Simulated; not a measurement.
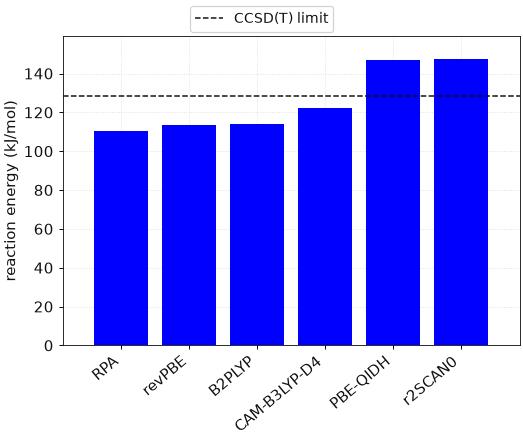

Electronic reaction energy of BSiH₃BrCl (B[SiH](Cl)Br) → SiBrCl (Cl[Si]Br) [singlet] + BH₃ (B) (SMILES in brackets) at several levels (functionals in def2-TZVPP unless a basis is named), isolated molecules at PBE0-D4 triple-zeta geometries, minima by their frequencies, no zero-point or thermal terms. The line is frozen-core CCSD(T) at the basis limit (MP2 extrapolated from triple and quadruple zeta, plus CCSD(T) less MP2 in a smaller set). RPA, B2PLYP and PBE-QIDH hold a correlation term that converges slowly with the basis, so part of the distance to the limit is basis error. No dispersion term is added to revPBE, B2PLYP, PBE-QIDH and r2SCAN0.

### What do zero-point energy and temperature add?

Zero-point change −10.2 kJ/mol; at 298.15 K and 1 bar the CCSD(T) limit plus thermal terms gives an enthalpy of reaction of 122.6 and a free energy of 78.9 kJ/mol (harmonic PBE0-D4 modes, ideal gas).

### Give the values.

```
        level  kJ/mol  less CCSD(T) limit
          RPA   110.2               −18.2
       revPBE   113.4               −15.0
       B2PLYP   114.0               −14.4
 CAM-B3LYP-D4   122.5                −5.9
     PBE-QIDH   146.9                18.5
      r2SCAN0   147.5                19.1
CCSD(T) limit   128.4                 0.0
```

Known limits of this run: no scalar relativity up to krypton; outer-core shells are correlated without core-valence functions, which makes the correlated values less sure.
